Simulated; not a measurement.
# Electron bands of antimonene monolayer

Antimonene monolayer, a = 4.067 Å in the plane. The plot shows bands computed with PBE (a plane-wave cutoff of 420 eV and 12 × 12 × 1 k-points). Zero is the top of the valence band.

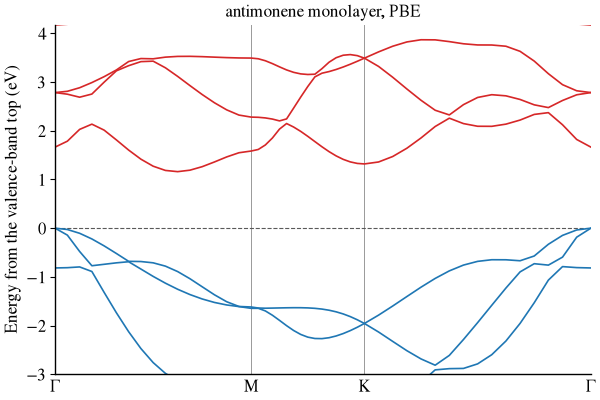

Along this path the valence-band top lies at Γ and the conduction-band bottom between M and Γ (about 38 % of the way from M). That makes an indirect gap of 1.16 eV. Vertical transitions start at 1.66 eV, at Γ. PBE as a rule gives too small a gap, so the measured one is probably larger. Spin–orbit coupling is left out.

| point | highest filled (eV) | lowest empty (eV) | difference (eV) |
| --- | --- | --- | --- |
| Γ | 0.00 | 1.66 | 1.66 |
| M | −1.62 | 1.58 | 3.20 |
| K | −1.96 | 1.32 | 3.28 |

The run (SCF, bands and DOS, PBE-D3(BJ), Sb, 2 atoms, k-mesh 12×12×1, cutoff 420 eV) took 15 s on 2 threads of Intel Xeon at 2.70GHz, shared host.
